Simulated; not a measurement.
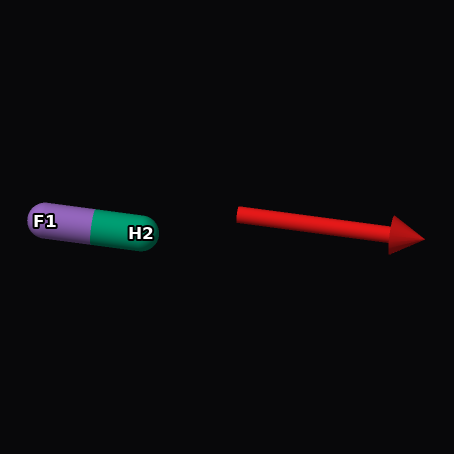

The arrow beside the molecule shows the direction of the dipole moment, from the negative to the positive end (its length means nothing). The computed structure is the end point of a PBE0-D4/def2-TZVP optimisation. Level of theory: RKS PBE0-D4/def2-TZVP.

Estimate the dipole moment.

1.93 D; it points from the side of F1 to the side of H2 (the outermost atoms at the two ends).

Run time: a run of the PBE0-D4/def2-TZVP vibrational analysis behind this (2 atoms in its input) needed 0.7 s on 4 threads of Arm Neoverse V2. The host was shared, so the time is rough. The program was a development build.
